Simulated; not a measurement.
# What NaMgBr3 (model cell, started as cubic perovskite with Mg in the octahedra) distorts into

Aim: this structure of NaMgBr3 (model cell, started as cubic perovskite with Mg in the octahedra) is to be tested for unstable modes, and one is followed downhill.

Main program and level: unnamed code; DFT PBE, scalar-relativistic, plane waves, PAW.

The structure was built from a prototype and need not be the compound's stable phase.

### 1. Set-up

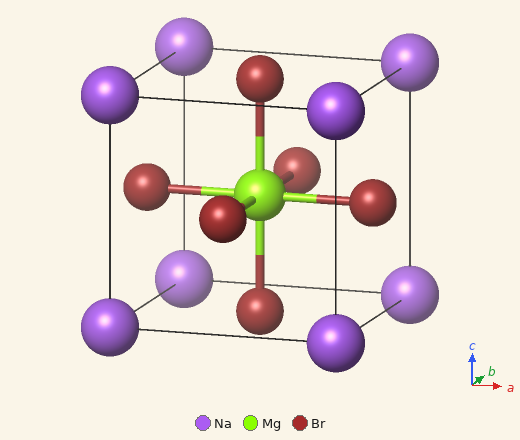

The starting structure, seen slightly off an axis (sodium purple, magnesium green, bromine red). Some periodic images of atoms are drawn too.

Structure file:

```cif
data_structure
_symmetry_space_group_name_H-M 'P 1'
_symmetry_Int_Tables_number 1
_cell_length_a 5.3131
_cell_length_b 5.3131
_cell_length_c 5.3131
_cell_angle_alpha 90.000
_cell_angle_beta 90.000
_cell_angle_gamma 90.000
_cell_volume 149.98
loop_
_atom_site_label
_atom_site_type_symbol
_atom_site_fract_x
_atom_site_fract_y
_atom_site_fract_z
_atom_site_occupancy
Na1 Na 0.00000 0.00000 0.00000 1
Mg2 Mg 0.50000 0.50000 0.50000 1
Br3 Br 0.50000 0.50000 0.00000 1
Br4 Br 0.50000 0.00000 0.50000 1
Br5 Br 0.00000 0.50000 0.50000 1
```

### 2. Response at finite wavevector

The cell comes from relaxations at this level that are not shown. Stability and thermal properties need the whole zone. Linear response on a 2×2×2 q mesh gives force constants as far as a supercell of that size would, and the tensors from the zone-centre run are typed in so that the long-range dipole term is interpolated apart.

Input file input.yaml:

```yaml
crystal:
  lattice:
    - [5.3131069714, 0.0, 0.0]
    - [0.0, 5.3131069714, 0.0]
    - [0.0, 0.0, 5.3131069714]
  atoms:
    - { symbol: Na, position: [0.0, 0.0, 0.0] }
    - { symbol: Mg, position: [0.5, 0.5, 0.5] }
    - { symbol: Br, position: [0.5, 0.5, 0.0] }
    - { symbol: Br, position: [0.5, 0.0, 0.5] }
    - { symbol: Br, position: [0.0, 0.5, 0.5] }
kpoints:
  mp_grid: { grid: [4, 4, 4] }
hamiltonian:
  xc: pbe
scf:
  occupations: { method: fixed }
output:
  eigenvalues: true
phonons:
  method: dfpt
  qmesh: [2, 2, 2]
  temperatures: { t_max: 1000, t_step: 50 }
  qpath:
    path:
      - [[0.0, 0.0, 0.0], [0.0, 0.5, 0.0], [0.5, 0.5, 0.0], [0.0, 0.0, 0.0], [0.5, 0.5, 0.5], [0.0, 0.5, 0.0]]
      - [[0.5, 0.5, 0.5], [0.5, 0.5, 0.0]]
    npoints: 10
  non_analytic_term:
    high_frequency_dielectric_tensor: [[3.1543, 0.0, 0.0], [0.0, 3.1543, 0.0], [0.0, 0.0, 3.1543]]
    born_effective_charges:
      - { species: Na, tensor: [[1.3661, 0.0, 0.0], [0.0, 1.3661, 0.0], [0.0, 0.0, 1.3661]] }
      - { species: Mg, tensor: [[2.4355, 0.0, 0.0], [0.0, 2.4355, 0.0], [0.0, 0.0, 2.4355]] }
      - { species: Br, tensor: [[-0.8514, 0.0, 0.0], [0.0, -0.8514, 0.0], [0.0, 0.0, -2.0989]] }
      - { species: Br, tensor: [[-0.8514, 0.0, 0.0], [0.0, -2.0989, 0.0], [0.0, 0.0, -0.8514]] }
      - { species: Br, tensor: [[-2.0989, 0.0, 0.0], [0.0, -0.8514, 0.0], [0.0, 0.0, -0.8514]] }
    source: "zone-centre run at this cell"
```

Started as:

```sh
$ dft run input.yaml --threads 4 --pin off --max-ram 14336MiB --backend cpu --events-out ev --progress --plain --runs-dir out
```

Numbers of over 12 decimals in the logs are rounded to 6 here.

The log of the run:

```text
Engine: dft, aarch64-unknown-linux-gnu
Pseudopotentials: kind: paw
Pseudopotential: Na, paw, valence charge 9, recommended cutoff 420 eV (normal), Na.paw
Pseudopotential: Mg, paw, valence charge 10, recommended cutoff 420 eV (normal), Mg.paw
Pseudopotential: Br, paw, valence charge 7, recommended cutoff 420 eV (normal), Br.paw
Functional definition: PBE
  parameter kappa = 0.804
  parameter beta = 0.066725
  exchange = pbe_x(kappa = kappa, mu = beta*pi^2/3)
  correlation = pbe_c(beta = beta)
Crystal: 5 atoms, lattice volume = 149.984 Å³
Basis set: ecut = 420 eV, 2945 PW (Γ), exchange–correlation on 72×72×72 points (8 copies of the dense FFT grid, shifted against one another)
Bands: 25, of which v1, the nominal top of the filled ones, is band 20 counted from 1 (19 counted from 0)
Symmetry: 48 space group operations
k-points: 10 of 64
Non-local potential: Na, projectors of the file, l = 0: 3, l = 1: 2, l = 2: 1
Non-local potential: Mg, projectors of the file, l = 0: 3, l = 1: 2, l = 2: 1
Non-local potential: Br, projectors of the file, l = 0: 2, l = 1: 2, l = 2: 2
PAW form: soft (Blöchl's): semilocal exchange-correlation on the pseudo side does not see the compensation charge
PAW one-centre angular grid: Na, 110 points (default); XC on 64 Gauss nodes
PAW one-centre angular grid: Mg, 110 points (default); XC on 64 Gauss nodes
PAW one-centre angular grid: Br, 110 points (default); XC on 64 Gauss nodes
Initial density: superposition of atomic densities (neutral atoms: chi_scale 0, normalization atom), corrected by the library's trained network
Initial wavefunctions: pseudopotential atomic-orbital guess
Functional: x = pbe(κ = 0.804, μ = 0.219515), c = pbe(β = 0.066725)
SCF iter   1: F=—  HF=-11766.626827 eV  |F-HF|=—  |Δ(HF+E_count)|=         —  Δρ=5.11e-4  dr2=9.98e-4  ethr=1.77e-3  ⟨swp⟩=6.9  Hψ=1131  notcnv=0  defer=26
preconditioner: auto → Resta (q_TF=auto, 2.189 Å⁻¹)  ε∞=2.9  [insulator: Δε(μ)=2.756 eV  Ē_g=10.680 eV  n_scr=26 (ndim 8)  ℏωp=14.9 eV  f_vac=0.116  ε∞_Penn≈2.9]
SCF iter   2: F=—  HF=-11766.626426 eV  |F-HF|=—  |Δ(HF+E_count)|=   4.01e-4  Δρ=2.58e-4  dr2=3.36e-4  ethr=2.50e-6  ⟨swp⟩=2.5  Hψ=568  notcnv=0  defer=29
SCF iter   3: F=—  HF=-11766.626444 eV  |F-HF|=—  |Δ(HF+E_count)|=   1.76e-5  Δρ=9.84e-5  dr2=2.93e-5  ethr=8.41e-7  ⟨swp⟩=2.0  Hψ=353  notcnv=0  defer=26
SCF iter   4: F=—  HF=-11766.626444 eV  |F-HF|=—  |Δ(HF+E_count)|=   1.59e-8  Δρ=2.82e-5  dr2=2.56e-6  ethr=7.32e-8  ⟨swp⟩=2.5  Hψ=393  notcnv=0  defer=23
SCF iter   5: F=—  HF=-11766.626440 eV  |F-HF|=—  |Δ(HF+E_count)|=   3.89e-6  Δρ=9.44e-6  dr2=1.15e-7  ethr=6.40e-9  ⟨swp⟩=2.0  Hψ=430  notcnv=0  defer=22
SCF iter   6: F=—  HF=-11766.626440 eV  |F-HF|=—  |Δ(HF+E_count)|=   5.56e-8  Δρ=3.67e-6  dr2=1.47e-8  ethr=2.87e-10  ⟨swp⟩=2.0  Hψ=396  notcnv=0  defer=22
SCF iter   7: F=—  HF=-11766.626440 eV  |F-HF|=—  |Δ(HF+E_count)|=   1.04e-8  Δρ=6.50e-7  dr2=7.32e-10  ethr=3.68e-11  ⟨swp⟩=2.0  Hψ=424  notcnv=0  defer=22
SCF iter   8: F=—  HF=-11766.626440 eV  |F-HF|=—  |Δ(HF+E_count)|=  4.91e-10  Δρ=2.03e-7  dr2=4.66e-11  ethr=1.83e-12  ⟨swp⟩=2.0  Hψ=440  notcnv=0  defer=22
SCF iter   9: F=-11766.626440 eV  HF=-11766.626440 eV  |F-HF|=7.28e-12  |Δ(HF+E_count)|=  1.46e-11  Δρ=5.48e-8  dr2=4.84e-12  ethr=1.00e-12  ⟨swp⟩=13.7  Hψ=1645  notcnv=0
SCF 1 converged in 9 iterations: F = -11766.626440 eV  dr2 = 4.84e-12
  greatest PAW one-centre occupation: 1.000 electrons in one spin orbital (limit 2), on the Mg atom at site 1 (counted from 0), in its partial waves of l = 0
NSCF: frozen V_eff on 10 k-points
NSCF: frozen V_eff on 27 k-points
DFPT response loops at q = (0, 0, 0) (fractional): preconditioner auto → none (the input reference at scf.mixing.eps_inf says where Resta's filter doesn't serve); β = 0.50; Broyden in place of MSR1
NSCF: frozen V_eff on 54 k-points
DFPT response loops at q = (0, 0, -0.5) (fractional): preconditioner auto → Resta (q_TF=auto, 2.189 Å⁻¹)  ε∞=4.7 (no band partly filled); β = 1.00, the filter's whole step (`scf.mixing.beta` (0.50) is not read by the response loops at its default; to damp them type it under 1.00, their step now; it binds the ground state too); Broyden in place of MSR1
NSCF: frozen V_eff on 54 k-points
DFPT response loops at q = (0, -0.5, -0.5) (fractional): mixed as the last ones told, above
NSCF: frozen V_eff on 54 k-points
DFPT response loops at q = (-0.5, -0.5, -0.5) (fractional): mixed as the last ones told, above
SCF converged after 9 iterations
Free energy (F): -11766.626440 eV
Harris-Foulkes:  -11766.626440 eV  (|F-HF|=7.28e-12)
Internal energy: -11766.626440 eV  (E = F + TS)
E sigma→0 (E₀):  -11766.626440 eV
Fermi energy:    1.941206 eV
--- Per-component energies (eV) ---
  E_band       = -676.560615
  E_kinetic    = 598.399412
  E_local      = -3978.789365  (includes V_loc(G=0)·N_el)
  E_nonlocal   = 420.965013
  E_hartree    = 1393.316399
  E_xc         = -862.761505
  E_vxc        = -399.799130  (∫ρ·V_xc dr)
  E_paw        = -7295.980245  (= ΣΔE_a)
  E_vpaw       = -103.969299  (= ΣTr[D̂ρ^β])
  E_aug_tail   = 0.000007  (compensation charges beyond the density's cutoff)
  E_ewald      = -2041.776156
  E_smearing   = -0.000000  (= −TS)
  E_closure    = 0.000000  (closes the sum)
  Σ components = -11766.626440   (vs F -11766.626440, Δ=0.00e0)
--- Band table (eV; the first three rows and the last of 10) ---
  k-point 0: bands = [... 16 lower, 1.1466, 1.4161, 1.4161, 1.4161, 4.6935, 5.1501, 8.9902, 8.9902, ... 1 higher]
  k-point 1: bands = [... 16 lower, 0.9565, 1.0370, 1.3383, 1.3383, 5.6229, 5.8479, 8.6408, 9.1949, ... 1 higher]
  k-point 2: bands = [... 16 lower, 0.6811, 0.9338, 1.3236, 1.3236, 6.9325, 6.9746, 7.5070, 9.4786, ... 1 higher]
  k-point 9: bands = [... 16 lower, 0.8385, 1.9412, 1.9412, 1.9412, 5.8272, 7.7971, 7.7971, 7.7971, ... 1 higher]
--- Phonons (Γ-DFPT): 4 representative perturbations + reference (Σ response iterations 12) ---
  ASR residual: 1.288e-4 → 0.000e0 eV/Å²; symmetrization residual: 4.860e-6 eV/Å²
  ASR residual per site (eV/Å²): 1.73e-5 1.29e-4 3.87e-5 3.87e-5 3.87e-5
  Γ frequencies (cm⁻¹): -78.87 -78.87 -78.87 0.00 0.00 0.00 24.95 24.95 24.95 84.53 84.53 84.53 202.97 202.97 202.97
--- Phonons (arbitrary-q DFPT): 4 irreducible q on the 2×2×2 mesh ---
  q = [0.0000, 0.0000, 0.0000] (star 1, of the zone-centre solve; hermiticity 1.80e-6, symmetrization 9.17e-13): -78.87 -78.87 -78.87 -0.00 0.00 0.00 24.95 24.95 24.95 84.53 84.53 84.53 202.97 202.97 202.97
  q = [0.0000, 0.0000, -0.5000] (star 3, 9 solved perturbations in 216 linear systems a pass and spin channel, the states on 27 of 64 k-point pairs; hermiticity 9.58e-7, symmetrization 2.01e-8): -73.21 -73.21 11.53 11.53 31.69 50.15 50.15 56.88 63.02 86.34 86.34 163.87 202.29 202.29 240.36
  q = [0.0000, -0.5000, -0.5000] (star 3, 9 solved perturbations in 216 linear systems a pass and spin channel, the states on 27 of 64 k-point pairs; hermiticity 1.30e-6, symmetrization 6.65e-8): -67.92 -67.92 -64.86 -57.80 42.80 42.80 62.43 62.43 82.63 91.86 105.48 173.01 201.78 248.59 248.59
  q = [-0.5000, -0.5000, -0.5000] (star 1, 4 solved perturbations in 81 linear systems a pass and spin channel, the states on 27 of 64 k-point pairs; hermiticity 1.06e-6, symmetrization 2.06e-8): -74.35 -74.35 -74.35 -58.02 -58.02 -58.02 86.27 86.27 86.27 103.91 103.91 185.17 253.31 253.31 253.31
  sum rule: each row above includes the acoustic sum rule's correction from the zone centre's row sums; it moved no ω² by more than (1.20 cm⁻¹)²
  mesh force constants: q→R imaginary residual 4.19e-18; ASR residual 1.288e-4 → 0.000e0 eV/Å²; symmetrization residual 7.105e-15 eV/Å²
  interpolated dispersion: 63 rows × 15 modes
  density of states and harmonic sums: on the 12×12×12 q-mesh, interpolated from the force constants of a 2×2×2 supercell (with the dipole–dipole term of supplied tensors)
  largest difference from the sums on the solved wave vectors: F 2.24e-1 eV, S 2.87e-4 and C_V 6.90e-5 eV/K
  zero-point energy: 0.078925 eV/cell   skipped modes (ω ≤ 0): 369, of them read as no rigid motion or as one in doubt: 366 (4.482e0 modes/cell left out, lowest -78.87 cm⁻¹)   left out of the sums: 2.99e-1 of the cell's modes: C_V's classical limit lies that fraction below 3 k_B per atom; for a crystal, a wire or a layer, F and S can be off by more, and a phonons.interpolated_qmesh denser along its periods is the remedy for the sampling
```

Elapsed: 47 s, on 4 threads of Arm Neoverse V2, shared host; peak memory 0.68 GiB; 3 min of CPU time.

A gap read on the k-mesh alone can miss the band edges.

Numbers from this step:

```yaml
gap_on_the_k_mesh: 2.752 eV
volume_per_atom: 30.00 Å³
sum_rule_residual_before_enforcement: 1.29e-4 eV/Å²
lowest_frequency_on_the_path: -78.87 cm⁻¹
point_group: m-3m
highest_frequency_on_the_path_or_at_a_solved_wavevector: 272.3 cm⁻¹
highest_optical_mode_at_the_zone_centre_no_lo_to_term: 203.0 cm⁻¹
lowest_optical_zone_centre_mode: -78.87 cm⁻¹
lowest_mode_on_the_q_mesh_acoustic_modes_at_gamma_apart: -78.87 cm⁻¹
```

Frequencies (cm⁻¹) solved at each irreducible wavevector; negative means imaginary. Frequencies by wavevector, by row:

```
q in reciprocal lattice units  star  mode 1  mode 2  mode 3  mode 4  mode 13  mode 14  mode 15
                        0 0 0     1   -78.9   -78.9   -78.9       0      203      203      203
                     0 0 -0.5     3   -73.2   -73.2    11.5    11.5    202.3    202.3    240.4
                  0 -0.5 -0.5     3   -67.9   -67.9   -64.9   -57.8    201.8    248.6    248.6
               -0.5 -0.5 -0.5     1   -74.3   -74.3   -74.3     -58    253.3    253.3    253.3
```

Interpolated from a 2×2×2 q mesh, with the LO-TO term (at Γ the limit along the path; where Γ stands inside the path, tables give the limit on arrival). Phonon branches along the path, in cm⁻¹:

```
    point  branch 1  branch 2  branch 3  branch 4  branch 12  branch 13  branch 14  branch 15
        Γ       -79       -79       -21         0         99        203        203        272
        X       -73       -73        12        12        164        202        202        240
        M       -68       -68       -65       -58        173        202        249        249
        Γ       -79       -79       -21         0         99        203        203        272
        R       -74       -74       -74       -58        185        253        253        253
        X       -73       -73        12        12        164        202        202        240
jump to R       -74       -74       -74       -58        185        253        253        253
        M       -68       -68       -65       -58        173        202        249        249
```

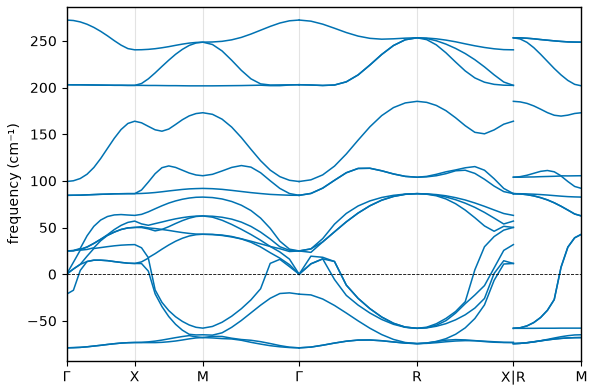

Phonon branches along the path.

Symmetry leaves 4 wavevectors to solve. The lowest mode among them, the acoustic zeros apart, lies at Γ and is imaginary, 78.9i cm⁻¹, so the energy falls along it.

### 3. The mode frozen in, largest atomic shift 0 Å

The mode followed lies at Γ with frequency 78.9i cm⁻¹ and is 3-fold degenerate, the softest among the wavevectors solved. At small amplitude the distorted cell has space group no. 38 by a symmetry search on the positions. The undistorted cell that holds it gives the zero of energy on the same k mesh.

input.yaml, the sections that differ from step 2:

```yaml
scf:
  occupations: { method: gaussian, width: 0.02 }
output:
  forces: true
  stress: true
  eigenvalues: true
# crystal, kpoints, hamiltonian: as in step 2
# phonons: removed
```

The log of the run:

```text
[...]
Crystal: 5 atoms, lattice volume = 149.984 Å³
Basis set: ecut = 420 eV, 2945 PW (Γ), exchange–correlation on 72×72×72 points (8 copies of the dense FFT grid, shifted against one another)
Bands: 25, of which v1, the nominal top of the filled ones, is band 20 counted from 1 (19 counted from 0)
Symmetry: 48 space group operations
[...]
k-points: 10 of 64
[...]
P = ⅓ Tr σ = 0.0055 GPa (0.055 kbar)
--- Band table (eV; the first three rows and the last of 10) ---
  k-point 0: bands = [... 16 lower, 1.1466, 1.4160, 1.4160, 1.4160, 4.6935, 5.1501, 8.9901, 8.9901]
  k-point 1: bands = [... 16 lower, 0.9565, 1.0369, 1.3383, 1.3383, 5.6229, 5.8478, 8.6407, 9.1949]
  k-point 2: bands = [... 16 lower, 0.6811, 0.9338, 1.3236, 1.3236, 6.9325, 6.9746, 7.5069, 9.4786]
  k-point 9: bands = [... 16 lower, 0.8385, 1.9412, 1.9412, 1.9412, 5.8272, 7.7971, 7.7971, 7.7971]
[key lines of the parts left out:]
SCF converged after 6 iterations
Free energy (F): -11766.626440 eV
Fermi energy:    3.317413 eV
```

Wall time 0.56 s (4 threads); peak memory 0.39 GiB; 1.8 s of CPU time.

This step gave:

```
pressure                         : 0.005505 GPa
energy from the undistorted cell : 0 meV/atom
```

At this level the gap is 2.75 eV on the k-mesh of the self-consistent run, which can miss the band edges.

### 4. The mode frozen in, largest atomic shift 0.6 Å

The atoms are moved along the unstable eigenvector, the largest shift by 0.6 Å, with the cell fixed.

input.yaml, the sections that differ from step 3:

```yaml
crystal:
  lattice:
    - [5.3131069714, 0.0, 0.0]
    - [0.0, 5.3131069714, 0.0]
    - [0.0, 0.0, 5.3131069714]
  atoms:
    - { symbol: Na, position: [0.0, 0.0798523484, 0.0798523484] }
    - { symbol: Mg, position: [0.5, 0.5019103591, 0.5019103591] }
    - { symbol: Br, position: [0.5, 0.4893636, -0.0022831964] }
    - { symbol: Br, position: [0.5, -0.0022831964, 0.4893636] }
    - { symbol: Br, position: [0.0, 0.4893636, 0.4893636] }
# kpoints, hamiltonian, scf, output: as in step 3
```

The log of the run:

```text
[...]
Crystal: 5 atoms, lattice volume = 149.984 Å³
Basis set: ecut = 420 eV, 2945 PW (Γ), exchange–correlation on 72×72×72 points (8 copies of the dense FFT grid, shifted against one another)
Bands: 25, of which v1, the nominal top of the filled ones, is band 20 counted from 1 (19 counted from 0)
Symmetry: 4 space group operations
[...]
k-points: 21 of 64 (time reversal used)
[...]
P = ⅓ Tr σ = 0.2962 GPa (2.962 kbar)
--- Band table (eV; the first three rows and the last of 21) ---
  k-point 0: bands = [... 16 lower, 1.0929, 1.3476, 1.3516, 1.3739, 4.6351, 5.3186, 8.8558, 8.8646]
  k-point 1: bands = [... 16 lower, 0.9090, 0.9828, 1.2402, 1.2743, 5.5849, 5.9763, 8.6443, 9.1037]
  k-point 2: bands = [... 16 lower, 0.6697, 0.8664, 1.2091, 1.2597, 6.8678, 7.1086, 7.5920, 9.3636]
  k-point 20: bands = [... 16 lower, 0.7983, 1.8161, 1.8740, 1.9199, 6.0322, 7.7048, 7.7311, 7.7864]
[key lines of the parts left out:]
SCF converged after 6 iterations
Free energy (F): -11766.707806 eV
Fermi energy:    3.277496 eV
```

The job ended after 1.3 s (4 threads; peak memory 0.38 GiB; 4.8 s of CPU time).

Numbers from this step:

```
pressure                         : 0.2962 GPa
gap on the k-mesh                : 2.715 eV
energy from the undistorted cell : -16.27 meV/atom
```

The energy, extrapolated to zero smearing, is -16.27 meV/atom against the undistorted cell.

The run ends at a pressure of 0.30 GPa, with forces up to 0.16 eV/Å.

### 5. Energy along the mode, all amplitudes (two of the runs are shown above)

An imaginary frequency means negative curvature, so the energy should fall and then rise again as anharmonic terms take over.

Numbers from this step:

```yaml
depth_at_the_lowest_point_sampled: 16.27 meV/atom
largest_atomic_shift_at_that_point: 0.6 Å
```

The energy from the parent by largest atomic shift:

```
largest atomic shift (Å)  energy from the parent (meV/atom)
                   0.000                                  0
                   0.040                             -0.095
                   0.080                             -0.378
                   0.140                              -1.15
                   0.220                              -2.79
                   0.320                              -5.69
                   0.450                              -10.5
                   0.600                              -16.3
```

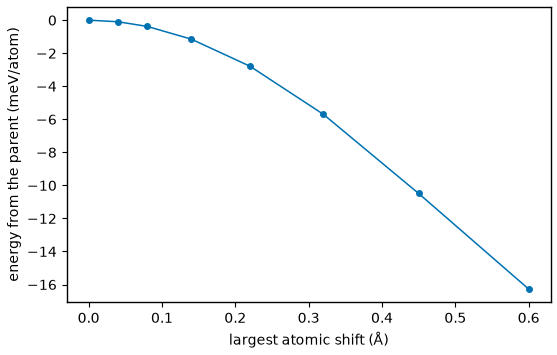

Energy from the parent against largest atomic shift.

Displacement at unit largest shift by atom:

```
atom  x (Å)   y (Å)   z (Å)   size
 Na1  0.000   0.707   0.707  1.000
 Mg2  0.000   0.017   0.017  0.024
 Br3  0.000  -0.094  -0.020  0.096
 Br4  0.000  -0.020  -0.094  0.096
 Br5  0.000  -0.094  -0.094  0.133
```

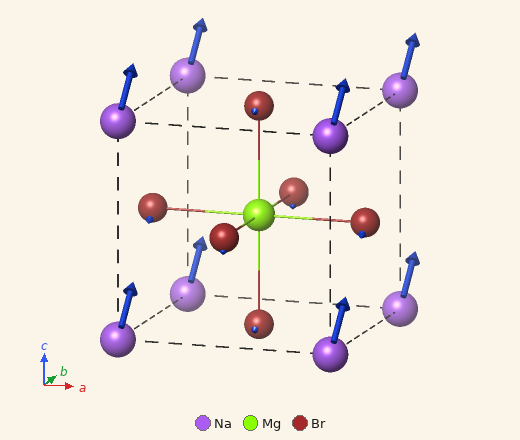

Displacement at unit largest shift as arrows, the longest 1.000 Å. Some periodic images of atoms are drawn too.

The lowest of the steps tried is the last one, at 0.6 Å, 16.3 meV/atom below the parent; the bottom of the well need not coincide with a step.

(Part 1 of 3 ends here.)

[Logs are printed without paths, hosts, clocks, repeated set-up lines and the standing remarks that a program may print on its own settings, such as how far it seeks lower states.]

[Hosts, paths, dates, database ids (printed as entryN), source tags and the programs' standing remarks are cut or masked in the printed files.]
